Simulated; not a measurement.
# YSb (model cell, started as CsCl type): a soft mode frozen in, part 3 of 3

Aim: this structure of YSb (model cell, started as CsCl type) is to be tested for unstable modes, and one is followed downhill.

DFT PBE, scalar-relativistic, plane waves, PAW.

So far. Step 5 (Energy along the mode, all amplitudes (two of the runs …): The lowest of the steps tried is at 0.22 Å, 16.5 meV/atom below the parent; the bottom of the well need not coincide with a step. Step 7 (The new phase in its own primitive cell): The largest force component left is 0.48 meV/Å and the pressure is -0.006 GPa, within the tolerances set. The cell now holds 27.44 Å³/atom. The relaxed cell has a = 5.647, c = 3.443 Å (conventional setting).

The structure was built from a prototype and need not be the compound's stable phase.

## Step 8: Modes of the new phase, k-mesh 8×8×12

A relaxed structure may still be a saddle point, so its zone-centre modes are computed. No field response is asked, since the mesh shows no gap.

File input.yaml:

```yaml
crystal:
  lattice:
    - [5.6466693567, 0.0, 0.0]
    - [0.0, 5.6466693567, 0.0]
    - [0.0, 0.0, 3.4425296261]
  atoms:
    - { symbol: "Y", position: [0.5, 0.5, 0.0] }
    - { symbol: "Y", position: [0.0, 0.0, 0.0] }
    - { symbol: Sb, position: [0.0, 0.5, 0.4141834865] }
    - { symbol: Sb, position: [0.5, 0.0, 0.5858165135] }
kpoints:
  mp_grid: { grid: [8, 8, 12] }
hamiltonian:
  xc: pbe
scf:
  occupations: { method: methfessel_paxton, width: 0.2 }
output:
  eigenvalues: true
phonons:
  method: dfpt
```

Started as:

```console
> dft run input.yaml --threads 4 --pin off --max-ram 7168MiB --backend cpu --events-out ev --progress --plain --runs-dir out
```

Numbers of over 12 decimals in the logs are rounded to 6 here.

Log:

```text
zone centre: on kpoints.mp_grid the ground state, and the responses unless they are solved on pairs of k-points, stand on 175 of the mesh's 768 k-points, reduced under 4 symmetry operations, with k and −k counted as one. Each operation leaves every solved displacement unchanged or reverses it
[...]
Crystal: 4 atoms, lattice volume = 109.765 Å³
Basis set: ecut = 420 eV, 2143 PW (Γ), exchange–correlation on 80×80×48 points (8 copies of the dense FFT grid, shifted against one another)
Bands: 32, of which v1, the nominal top of the filled ones, is band 26 counted from 1 (25 counted from 0)
Symmetry: 16 space group operations
k-points: 175 of 768 (irreducible under 4 space group operations, time reversal used)
[...]
SCF iter   1: F=—  HF=-20669.823041 eV  |F-HF|=—  |Δ(HF+E_count)|=         —  Δρ=3.72e-3  dr2=2.04e-2  ethr=1.77e-3  ⟨swp⟩=6.1  Hψ=24221  notcnv=0
[...]
SCF iter   9: F=-20669.818479 eV  HF=-20669.818479 eV  |F-HF|=3.64e-12  |Δ(HF+E_count)|=  6.91e-11  S|Δr|=    0.00e0  Δρ=1.06e-7  dr2=9.57e-12  ethr=1.00e-12  ⟨swp⟩=6.2  Hψ=28112  notcnv=0
SCF 1 converged in 9 iterations: F = -20669.818479 eV  dr2 = 9.57e-12
[...]
DFPT response loops at Γ: preconditioner auto → Kerker (q_TF=auto, 2.409 Å⁻¹) (partly filled bands, converged f_vac=0.000); β = 1.00, the filter's whole step (`scf.mixing.beta` (0.50) is not read by the response loops under this deck's `scf.mixing.preconditioner`; to damp them name `kerker` or `kerker_dos`, under which they read `scf.mixing.beta`, and type it under 1.00, their step now; both keys bind the ground state too); Broyden in place of MSR1
SCF converged after 9 iterations
[...]
Free energy (F): -20669.818479 eV
[...]
Internal energy: -20669.820540 eV  (E = F + TS)
E sigma→0 (E₀):  -20669.818994 eV
Entropy (-TS):   0.002061 eV (0.515 meV/atom)
Fermi energy:    11.598370 eV
[...]
--- Band table (eV; the first three rows and the last of 175) ---
  k-point 0: bands = [... 22 lower, 10.4487, 10.6945, 10.7800, 11.0001, 11.0001, 13.6083, 13.9917, 14.3062, ... 2 higher]
  k-point 1: bands = [... 22 lower, 10.6434, 10.6690, 10.8378, 10.9752, 10.9752, 12.8710, 13.4986, 14.0190, ... 2 higher]
  k-point 2: bands = [... 22 lower, 10.1646, 10.8964, 10.8964, 11.0056, 11.2106, 11.6723, 12.7964, 14.0957, ... 2 higher]
  k-point 174: bands = [... 22 lower, 9.0235, 9.0235, 10.4113, 10.4113, 12.6682, 12.6682, 13.0122, 13.0122, ... 2 higher]
--- Phonons (Γ-DFPT): 4 representative perturbations + reference, on 175 of 768 k-points (Σ response iterations 12) ---
  k mesh reduced under 4 symmetry operations, with k and −k counted as one. Each operation leaves every solved displacement unchanged or reverses it
  ASR residual: 2.370e-5 → 0.000e0 eV/Å²; symmetrization residual: 2.290e-5 eV/Å²
  ASR residual per site (eV/Å²): 2.37e-5 2.37e-5 2.36e-5 2.36e-5
  Γ frequencies (cm⁻¹): 0.00 0.00 0.00 35.37 62.52 69.53 69.53 91.34 134.15 134.15 148.83 148.83
  non-analytic LO–TO correction: not included (Born effective charges unavailable; polar crystals: no LO–TO splitting at Γ)
```

It took 84 s on 4 threads of Arm Neoverse V1, shared host; peak memory 2.2 GiB; 5.3 min of CPU time.

This step gave:

```yaml
sum_rule_residual_before_enforcement: 2.37e-5 eV/Å²
point_group: 4/mmm
highest_optical_mode_at_the_zone_centre_no_lo_to_term: 148.8 cm⁻¹
lowest_optical_zone_centre_mode: 35.37 cm⁻¹
```

Patterns of degenerate modes are one choice out of their space. The modes at Γ (shares of kinetic energy by element, %):

```
mode  frequency (cm⁻¹)  symmetry  Y %  Sb %
   1               0.0  acoustic   42    58
   2               0.0  acoustic   42    58
   3               0.0  acoustic   42    58
   4              35.4       B1g  100     0
   5              62.5       A1g    0   100
   6              69.5        Eg   35    65
   7              69.5        Eg   35    65
   8              91.3       A2u   58    42
   9             134.2        Eu   58    42
  10             134.2        Eu   58    42
  11             148.8        Eg   65    35
  12             148.8        Eg   65    35
```

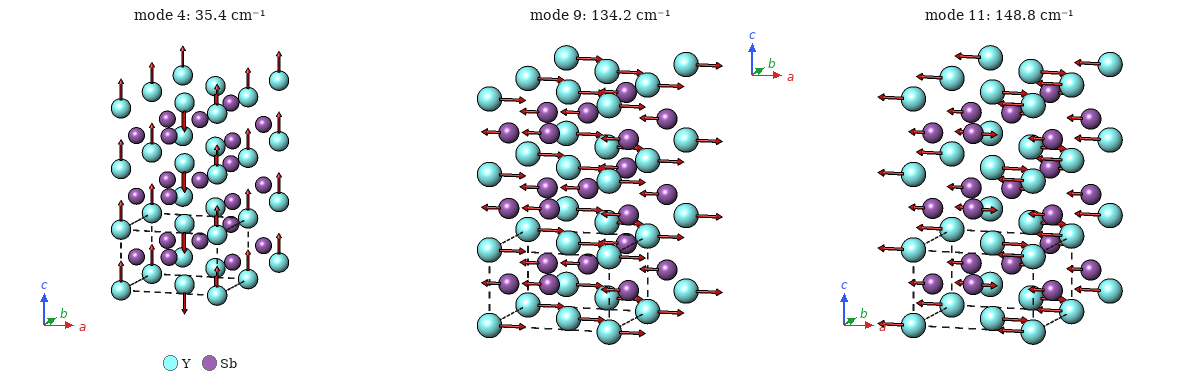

Displacement patterns of modes 4, 9 and 11 at Γ; arrows are exaggerated. 1×2×3 cells are drawn. Some periodic images of atoms are drawn too.

Before it was imposed, the acoustic sum rule was missed by 2.4e-5 eV/Å². Small misses are needed for a sound result but don't prove that mesh and cutoff are converged. The lowest optical mode is real, 35.4 cm⁻¹.

## Step 9: Results

```
unstable mode of the parent                                                      : q = (0, -0.5, -0.5), 80i cm⁻¹
depth at the lowest point sampled                                                : 16.5 meV/atom
largest atomic shift at that point                                               : 0.22 Å
space group reached (within 0.01 Å)                                              : P4/nmm
energy gained over the parent (first relaxation, on the mesh of the frozen mode) : 45.5 meV/atom
volume per atom, phase reached                                                   : 27.4 Å³
lowest optical zone-centre mode, phase reached                                   : 35.4 cm⁻¹
highest optical mode at the zone centre (no LO-TO term), phase reached           : 149 cm⁻¹
```

In words: Along this mode the structure falls into P4/nmm, 45.5 meV/atom below the parent. At the parent's cell the well is 16.49 meV/atom deep on the steps tried, with its lowest point at a shift of 0.22 Å. Relaxing atoms and cell changes the gain by +29.03 meV/atom against the lowest step (energies at zero smearing). Most of the total comes from this relaxation. The new phase has no imaginary mode at the zone centre of its cell; other wavevectors were not checked. Of the 4 patterns followed to their end from this parent, this one ends 148 meV/atom above the lowest, P6_3/mmc. Each path keeps the symmetry of its pattern, so a lower phase may lie along a pattern not tried. With no gap, or one that is small against the smearing, the frequencies hang on the k mesh and the smearing, most of all near Kohn anomalies. A semilocal functional can close a gap that the real compound would have, so the metallic treatment may be an artefact of the level. Spin-orbit coupling is left out, which can matter for the heavy elements here. A phonon run warned that its eigensolver left some bands unconverged in a pass. The starting cell was built on a prototype and not taken from a measurement, so the phase need not exist.

[Logs are printed without paths, hosts, clocks, repeated set-up lines and the standing remarks that a program may print on its own settings, such as how far it seeks lower states.]

[Hosts, paths, dates, database ids (printed as entryN), source tags and the programs' standing remarks are cut or masked in the printed files.]
